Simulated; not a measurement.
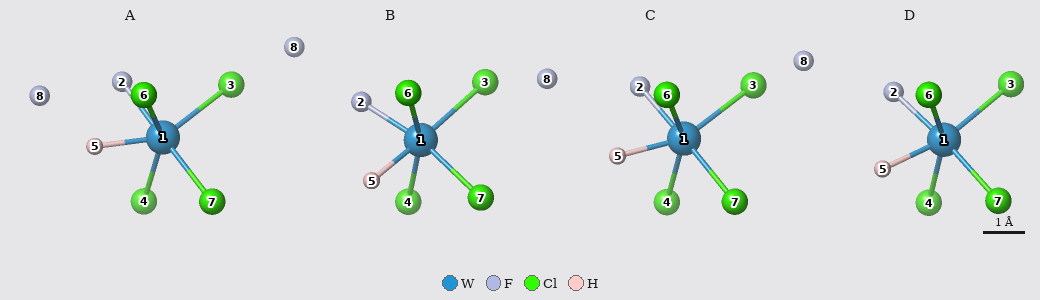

4 geometries from one relaxation of WHCl4F2 (multiplicity 2), in shuffled order. A ball-and-stick model, seen from a free direction.

The run was meant to prepare an end point of a later path (reaction) calculation, from a guessed geometry; whether the relaxed structure still is that end point isn't judged here.

The calculation used UKS PBE/def2-SVP. (collinear spin; force threshold 0.03 eV/Å; at most 50 steps)

> Put them in the order of the run, from the start to the converged end.

B, D, C, A. They are steps 0, 6, 9, 14, at +24.6 kJ/mol, +20.0 kJ/mol, +10.6 kJ/mol relative to the last. The largest move after the best rigid fit is that of F8, 1.48 Å. By element the largest moves are F 1.48 Å, H 1.12 Å, Cl 0.24 Å, W 0.09 Å. Among the contacts that change: W1–F8 4.194 → 3.278 Å, W1–F2 1.861 → 1.966 Å, W1–Cl3 2.362 → 2.321 Å, W1–H5 1.727 → 1.696 Å. Among the angles between lasting bonds that change: Cl3–W1–H5 177.6° → 145.4°, H5–W1–Cl7 84.5° → 112.6°, F2–W1–Cl3 93.5° → 76.8°. The energy falls by 24.6 kJ/mol in 14 geometry steps. Largest force component: 0.38 eV/Å at the start, 0.021 eV/Å at the end. The run took 3.6 min on 4 threads of Arm Neoverse V1 (shared host), peak memory 0.45 GiB.

Limits of the set-up: the start holds two separate molecules, 2.3 Å apart at their closest, whose relative position is a soft coordinate and is computed without a dispersion correction.
